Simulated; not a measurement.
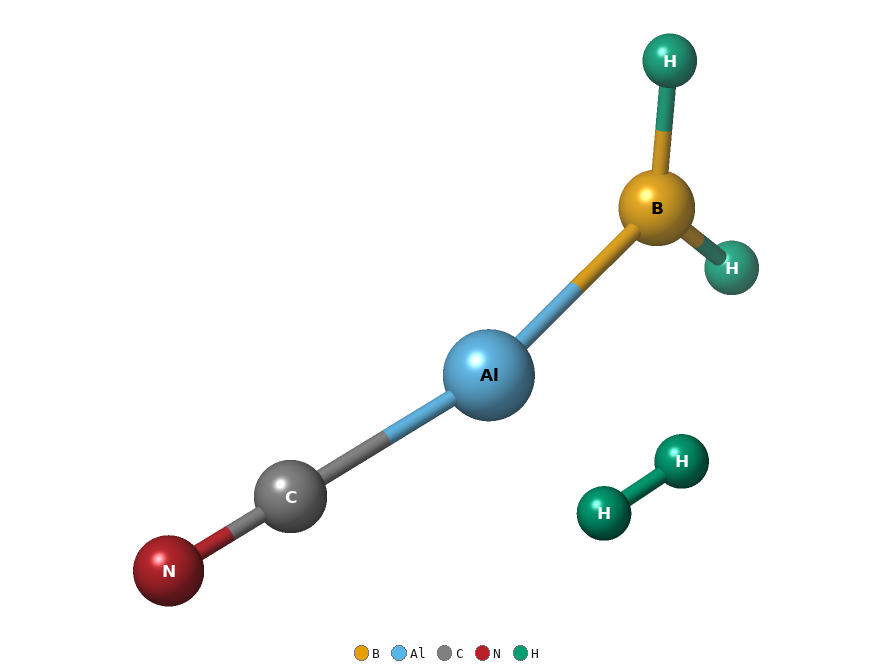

Charge +1, singlet. The geometry was computed by an optimisation with PBE0-D4/def2-TZVP. No frequency run is at hand to confirm it as a minimum. Level of theory: RKS PBE0-D4/def2-TZVPP.

Predict the main results.

The species is CH₄AlBN⁺.
- HOMO energy (Kohn–Sham orbital): −14.47 eV
- LUMO energy (Kohn–Sham orbital): −8.70 eV
- HOMO–LUMO gap: 5.77 eV
- dispersion correction: −9.6 kJ/mol

Run time: the PBE0-D4/def2-TZVPP run behind this (8 atoms in its input) took 1.8 s of wall time on 2 threads of Arm Neoverse V2. The host was shared with other jobs. The program was a development build.
